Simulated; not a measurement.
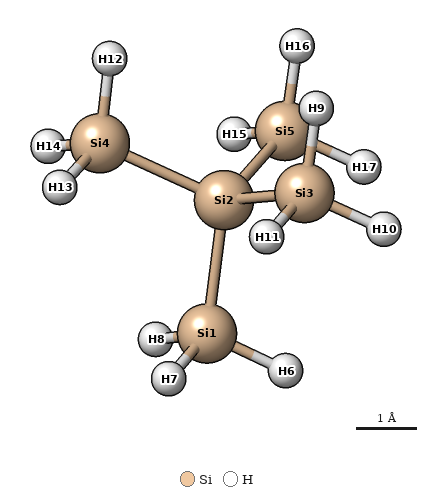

**Figure 1.** The structure (ball-and-stick view, seen at a tilt; atoms are numbered from 1 in the order of the input).

Single-point calculation, with input and output: Si₅H₁₂

- system: Si₅H₁₂, multiplicity 3
- method: MP2/6-31G*, UHF

The geometry is that of the parent species in another charge or spin state. The geometry comes from this level: PBE0-D4/def2-TZVP.

Input
```yaml
basis:
  gaussian: {orbitals: 6-31G_st_-spherical.json}
crystal:
  periodic: [false, false, false]
  atoms:
    - {symbol: Si, position_ang: [-0.373100, 1.166600, -1.986100]}
    - {symbol: Si, position_ang: [-0.001900, -0.001100, 0.002500]}
    - {symbol: Si, position_ang: [2.215500, 0.293800, 0.674300]}
    - {symbol: Si, position_ang: [-0.416100, -2.274200, -0.339800]}
    - {symbol: Si, position_ang: [-1.431100, 0.812800, 1.661200]}
    - {symbol: H, position_ang: [-0.119200, 2.618800, -1.784800]}
    - {symbol: H, position_ang: [0.535400, 0.667300, -3.053500]}
    - {symbol: H, position_ang: [-1.780200, 0.986300, -2.434900]}
    - {symbol: H, position_ang: [2.471100, -0.440400, 1.942900]}
    - {symbol: H, position_ang: [2.498300, 1.738000, 0.893800]}
    - {symbol: H, position_ang: [3.142700, -0.220400, -0.369500]}
    - {symbol: H, position_ang: [-0.165900, -3.037900, 0.912300]}
    - {symbol: H, position_ang: [0.474100, -2.804800, -1.407600]}
    - {symbol: H, position_ang: [-1.830700, -2.482700, -0.751100]}
    - {symbol: H, position_ang: [-2.850200, 0.623200, 1.256500]}
    - {symbol: H, position_ang: [-1.199600, 0.090200, 2.941100]}
    - {symbol: H, position_ang: [-1.188300, 2.264000, 1.882700]}
magnetization: {spin_polarized: true, initial_magnetization: 2}
correlation: {method: mp2, frozen_orbitals: {H: 0, Si: 5}}
accuracy: high
```

Machine: 1 thread of Arm Neoverse V2, 24 GiB of memory available, shared host.

Launched with:
```bash
dft run run.yaml --threads 1 --pin off --max-ram 3480MiB --events-out events.jsonl --progress --plain --runs-dir runs
```

Output
```
Functional definition: HF
  name "HF"
  exchange = exact_x
  correlation = 0
2681 factors; integrals over basis functions are off by at most 6.5e-9 eV
mean field evaluation 1: about -39487.9715 eV, gradient 1.3e1 eV
mean field evaluation 2: about -39488.1891 eV, gradient 1.3e1 eV
mean field evaluation 4: about -39490.6943 eV, gradient 1.7e0 eV
mean field evaluation 8: about -39490.7553 eV, gradient 6.9e-1 eV
mean field evaluation 16: about -39491.9416 eV, gradient 6.1e-2 eV
mean field evaluation 32: about -39491.9498 eV, gradient 1.4e-7 eV
mean field evaluation 64: about -39491.9451 eV, gradient 1.9e-2 eV
mean field evaluation 96: about -39491.9375 eV, gradient 2.2e-1 eV
mean field evaluation 128: about -39491.4787 eV, gradient 1.4e0 eV
mean field evaluation 160: about -39491.9525 eV, gradient 7.3e-2 eV
mean field evaluation 192: about -39491.9498 eV, gradient 3.0e-2 eV
mean field evaluation 224: about -39488.5959 eV, gradient 1.4e1 eV
mean field evaluation 256: about -39491.7495 eV, gradient 9.9e-1 eV
mean field evaluation 288: about -39491.9517 eV, gradient 5.0e-8 eV
mean field evaluation 320: about -39491.8085 eV, gradient 2.8e0 eV
mean field evaluation 352: about -39491.9483 eV, gradient 6.5e-2 eV
mean field evaluation 384: about -39491.7133 eV, gradient 1.5e0 eV
mean field evaluation 416: about -39491.9458 eV, gradient 3.0e-1 eV
mean field evaluation 448: about -39491.9529 eV, gradient 3.6e-7 eV
mean field evaluation 480: about -39491.9453 eV, gradient 6.9e-2 eV
mean field evaluation 512: about -39491.9457 eV, gradient 7.4e-2 eV
mean field evaluation 544: about -39491.9522 eV, gradient 8.9e-2 eV
mean field evaluation 576: about -39490.9457 eV, gradient 1.8e0 eV
mean field evaluation 608: about -39491.9507 eV, gradient 3.7e-1 eV
mean field evaluation 640: about -39491.9476 eV, gradient 4.7e-2 eV
mean field evaluation 672: about -39490.8692 eV, gradient 2.9e-1 eV
mean field -39491.95293775 eV, -1451.3025018553 hartree, gradient 6.4e-8 eV, S^2 2.009216; 34 other end points of the search recorded, 0 dependent functions left out
25 core orbitals not correlated: weight in the atoms' cores, before any rotation towards them, 1.000 or more for the frozen orbitals, at most 0.000 for the correlated occupied ones
reference -39491.95293775 eV, -1451.3025018553 hartree; 17, 15 occupied and 72, 74 virtual orbitals, 2681 factors
second order -10.93192564 eV of doubles, -0.00000000 eV of singles
Total energy: -39502.88486339 eV, -1451.7042427127 hartree
```

Summary

```json
{"quantity": "outcome", "value": "converged"}
{"quantity": "total energy", "value": "−1451.704243 hartree"}
{"quantity": "SCF energy", "value": "−1451.302502 hartree"}
{"quantity": "MP2 energy", "value": "−1451.704243 hartree"}
{"quantity": "correlation energy", "value": "−0.401741 hartree"}
{"quantity": "basis functions", "value": "114"}
{"quantity": "⟨S²⟩", "value": "2.009"}
{"quantity": "SCF solution under orbital rotations", "value": "stable"}
{"quantity": "wall time", "value": "4.1 min"}
{"quantity": "peak memory", "value": "0.8 GiB"}
```
